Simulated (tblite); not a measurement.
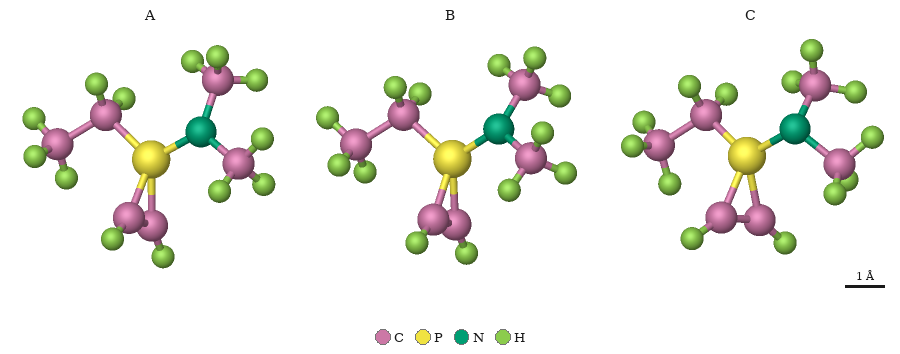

3 geometries from one relaxation of C$_{6}$H$_{13}$NP (charge +1), in shuffled order. A ball-and-stick model, seen at a tilt.

The calculation used GFN2-xTB geometry optimisation, gas phase (tblite). 

**Put them in the order of the run, from the start to the converged end.**

C, A, B. They are steps 0, 41, 150, at +1.230 eV, +0.070 eV relative to the last. The energy falls by 1.230 eV in 150 geometry steps. An H atom moves most after the best rigid fit: 1.22 Å. By element the largest moves are H 1.22 Å, N 0.51 Å, C 0.43 Å, P 0.37 Å. Some distances before and after: N–P 1.742 → 1.655 Å, C–H 1.128 → 1.090 Å, C–H 1.109 → 1.071 Å, C–P 1.797 → 1.830 Å. Among the angles between lasting bonds that change: P–N–C 105.3° → 120.2°, C–N–C 103.3° → 113.9°, N–P–C 114.5° → 124.7°. Groups turn about C–C by about 25°.

Timing: the GFN2-xTB geometry optimisation behind this (21 atoms in its input) took 1.2 s (wall time) on one thread of Arm Neoverse V1, with a peak memory of 0.18 GiB. The host was shared, so the time is rough.
